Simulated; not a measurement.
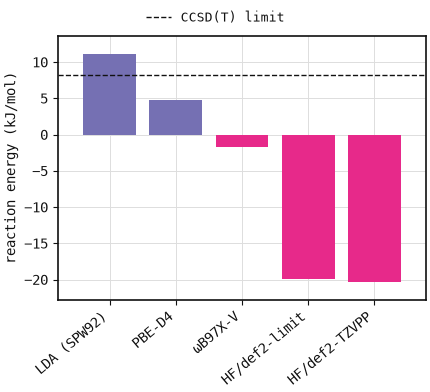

Electronic reaction energy of C₂H₈BNS (CN(C)BS) + H₂O (O) → BH₃SO (OBS) + C₂H₇N (CNC) (SMILES in brackets) at several levels (functionals in def2-TZVPP unless a basis is named), isolated molecules at PBE0-D4 triple-zeta geometries, minima by their frequencies, no zero-point or thermal terms. The line is frozen-core CCSD(T) at the basis limit (MP2 extrapolated from triple and quadruple zeta, plus CCSD(T) less MP2 in a smaller set).

**What range do the values span, the line included?**

From −20.3 kJ/mol (HF/def2-TZVPP) to 11.1 kJ/mol (LDA (SPW92)).

**Give the values.**

```tsv
level	kJ/mol	less CCSD(T) limit
LDA (SPW92)	11.1	2.9
PBE-D4	4.8	−3.4
ωB97X-V	−1.7	−9.9
HF/def2-limit	−19.9	−28.1
HF/def2-TZVPP	−20.3	−28.5
CCSD(T) limit	8.2	0.0
```

Note: one conformer of each flexible molecule.
